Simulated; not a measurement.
## Run report: Mo⁺, atomic calculation

- system: the molybdenum ion Mo⁺ in the configuration [Kr] 4d5 (open shells shared over both j by 2j + 1). The speed of light is set to 411.108 atomic units.
- method: Dirac Kohn-Sham, BLYP, spin-unpolarised, spherical densities, point nucleus (the in-house radial solver)

**Input file**
```
Z 42
configuration [Kr] 4d5
relativity Dirac
functional b88,lyp
spin unpolarised
j_filling average
nucleus point
c 411.108
```

Energies in input and log are in hartree, lengths in bohr.

**Output**
```
1s1/2   1   2.0000        -712.47854749
2s1/2   1   2.0000         -99.31408353
2p1/2   1   2.0000         -91.49465194
2p3/2   1   4.0000         -91.08069388
3s1/2   1   2.0000         -17.03673265
3p1/2   1   2.0000         -14.03468926
3p3/2   1   4.0000         -13.96696545
3d3/2   1   4.0000          -8.48361983
3d5/2   1   6.0000          -8.46997869
4s1/2   1   2.0000          -2.49076289
4p1/2   1   2.0000          -1.63976244
4p3/2   1   4.0000          -1.63012676
4d3/2   1   2.0000          -0.38639358
4d5/2   1   3.0000          -0.38549814
Etot -3984.934650549166
Ekin 3998.722589693562
Encl -9492.926894525024
Eh 1631.1118600915786
Exc -121.84220580928198
err 2.4538717208668503e-09
it 14
```

**Orbitals**

```
orbital  occupation  energy (eV)  ⟨r⟩ (bohr)  outer maximum (bohr)
     1s           2     −19387.5     0.03618                0.0239
     2s           2      −2702.5      0.1581                 0.134
  2p1/2           2      −2489.7      0.1354                 0.105
  2p3/2           4      −2478.4      0.1359                 0.105
     3s           2     −463.593      0.4396                 0.393
  3p1/2           2     −381.903      0.4345                 0.381
  3p3/2           4     −380.060      0.4357                 0.382
  3d3/2           4     −230.851      0.4145                 0.322
  3d5/2           6     −230.480      0.4148                 0.323
     4s           2      −67.777       1.133                  1.01
  4p1/2           2      −44.620       1.246                  1.08
  4p3/2           4      −44.358       1.249                  1.08
  4d3/2           2      −10.514       1.883                  1.37
  4d5/2           3      −10.490       1.886                  1.37
```

**Slater integrals of the outer shells (hartree)**

```csv
integral,value
"F0(4d5/2,4d5/2)",0.4854
"F2(4d5/2,4d5/2)",0.2353
"F4(4d5/2,4d5/2)",0.1510
"F0(4d5/2,4d3/2)",0.4857
"F2(4d5/2,4d3/2)",0.2354
"F4(4d5/2,4d3/2)",0.1511
"G0(4d5/2,4d3/2)",0.4857
"G2(4d5/2,4d3/2)",0.2354
"G4(4d5/2,4d3/2)",0.1511
"F0(4d5/2,4p3/2)",0.5728
"F2(4d5/2,4p3/2)",0.2679
"G1(4d5/2,4p3/2)",0.3285
"G3(4d5/2,4p3/2)",0.1983
"F0(4d5/2,4p1/2)",0.5733
"F2(4d5/2,4p1/2)",0.2678
"G1(4d5/2,4p1/2)",0.3281
"G3(4d5/2,4p1/2)",0.1980
"F0(4d3/2,4d3/2)",0.4861
"F2(4d3/2,4d3/2)",0.2356
"F4(4d3/2,4d3/2)",0.1513
```

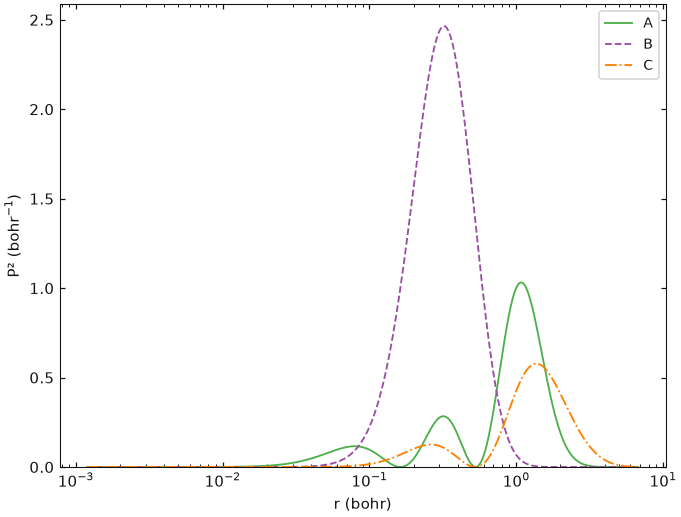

Fig. 1: The radial probability densities P² (large components) of 4p3/2, 4d5/2 and 3d3/2. A is 4p3/2; B is 3d3/2; C is 4d5/2. 3d3/2: outer maximum at 0.322 bohr, ⟨r⟩ = 0.414 bohr, 0 nodes, eigenvalue −230.9 eV; 4p3/2: outer maximum at 1.08 bohr, ⟨r⟩ = 1.25 bohr, 2 nodes, eigenvalue −44.4 eV; 4d5/2: outer maximum at 1.37 bohr, ⟨r⟩ = 1.89 bohr, 1 node, eigenvalue −10.5 eV.

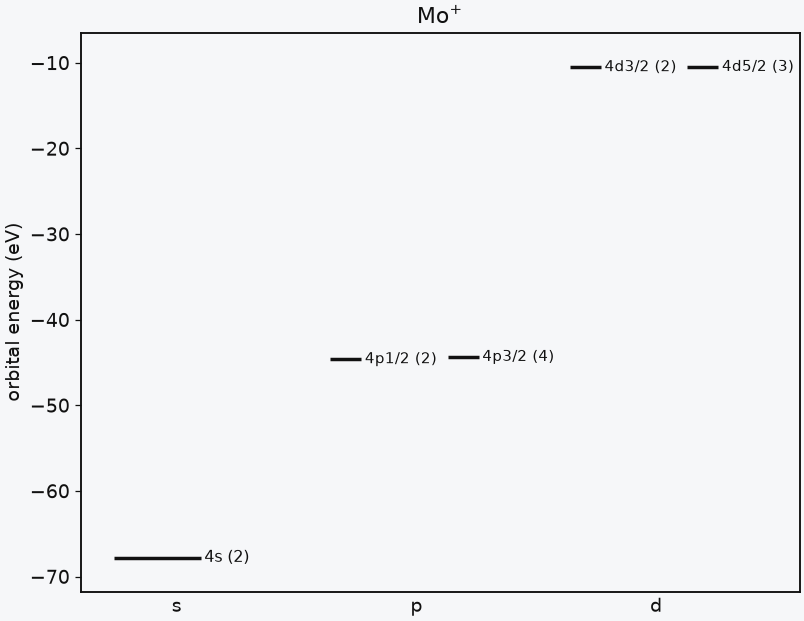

Fig. 2: The outer levels are drawn by angular momentum (occupations in brackets, the lower j at the left of each column). The highest occupied level is 4d5/2 at −10.5 eV. From the top down the occupied levels run 4d5/2 (−10.5 eV), 4d3/2 (−10.5 eV), 4p3/2 (−44.4 eV), 4p1/2 (−44.6 eV), 4s (−67.8 eV). Spin-orbit splittings: 4d 0.0244 eV, 4p 0.262 eV.

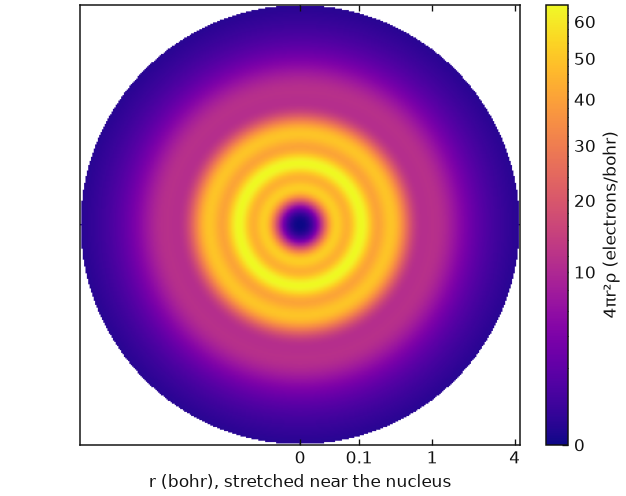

Fig. 3: The radial density 4πr²ρ as a disc about the nucleus, with the radius drawn as r to the power 0.35. There are 4 maxima, at r = 0.0261, 0.112, 0.345 and 1.02 bohr, parted by minima at 0.0510, 0.224 and 0.839 bohr, inside which lie 2.0, 11.2 and 29.2 electrons. The outermost maximum rises little above the minimum before it.

**Summary**

- outcome: converged
- total energy: −3984.9347 hartree
- kinetic energy: 3998.7226 hartree
- electron–nucleus energy: −9492.9269 hartree
- Hartree energy: 1631.1119 hartree
- exchange–correlation energy: −121.842206 hartree
- radius at density 0.001 e/bohr³: 4.00 bohr
- SCF iterations: 14
- hardware: 1 CPU thread, shared host

**Remarks**

The speed of light is 3 times its true value, so the relativistic shifts and splittings are not those of the real element.

The run behind this took 0.11 s (wall time) on one thread (processor not recorded).
